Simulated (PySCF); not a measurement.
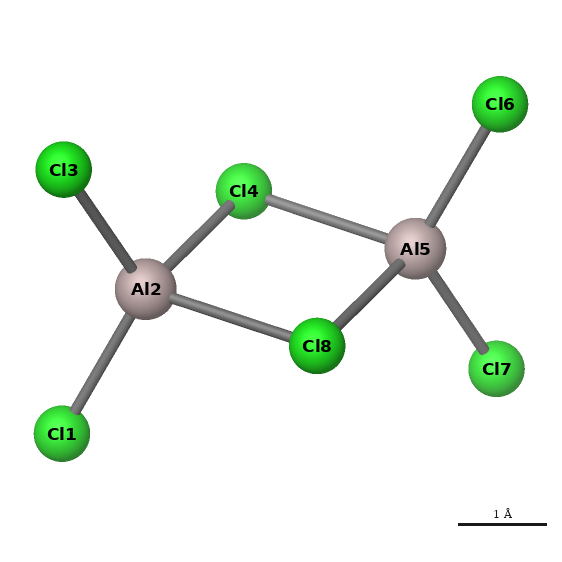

Orthographic view with a scale bar. Computed geometry: PBE0-D3(BJ)/def2-SVP optimisation. No frequency run is at hand to confirm it as a minimum.

Reconstruct the coordinates (Å) as seen: x to the right, y up, z towards the viewer, origin at the mean of the atomic positions.

```xyz
8
Al2Cl6
Cl  -2.50  -1.89  -0.48
Al  -1.54  -0.23   0.34
Cl  -2.48   1.14   1.60
Cl  -0.42   0.89  -1.29
Al   1.54   0.23  -0.34
Cl   2.51   1.88   0.48
Cl   2.47  -1.14  -1.59
Cl   0.42  -0.88   1.30
```

Run time: the PBE0-D3(BJ)/def2-SVP geometry optimisation behind this (8 atoms in its input) took 1.7 min (wall time) on one thread (processor not recorded).
